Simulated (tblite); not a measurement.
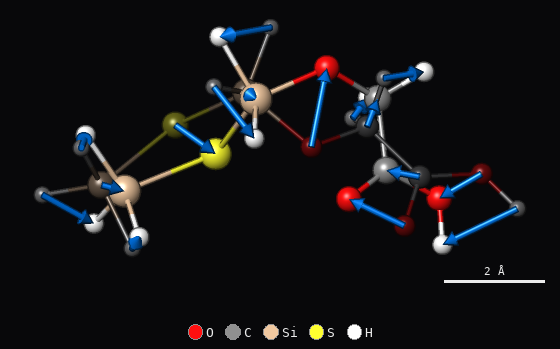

This is a relaxation of C2H8O3SSi2. The starting structure is drawn faded, the final one solid; blue arrows show the displacements, at their true length. The two geometries are superimposed by the best rigid fit.

A ball-and-stick model, seen face on.

Method: GFN2-xTB geometry optimisation, gas phase (tblite 0.8.0). 

### What did the optimiser do to the structure, and how much energy did it gain?

The atom that moves furthest after the best rigid fit is an H atom (1.68 Å). By element the largest moves are H 1.68 Å, O 1.64 Å, S 1.01 Å, C 0.69 Å, Si 0.48 Å. Some distances before and after: O–Si 1.716 → 1.623 Å, C–O 1.281 → 1.200 Å, H–O 1.018 → 0.972 Å, C–H 1.140 → 1.095 Å. Bond angles that change, for instance: C–O–Si 112.2° → 128.4°, C–O–H 124.3° → 110.6°, O–C–C 125.0° → 112.5°. Among other motions, groups turn about C–O by about 140°, O–Si by about 140°, S–Si by about 80°. After 177 geometry steps the energy has fallen by 129.8 kJ/mol. The run took 1.8 s on 1 thread of Arm Neoverse V1, with other jobs on the host.
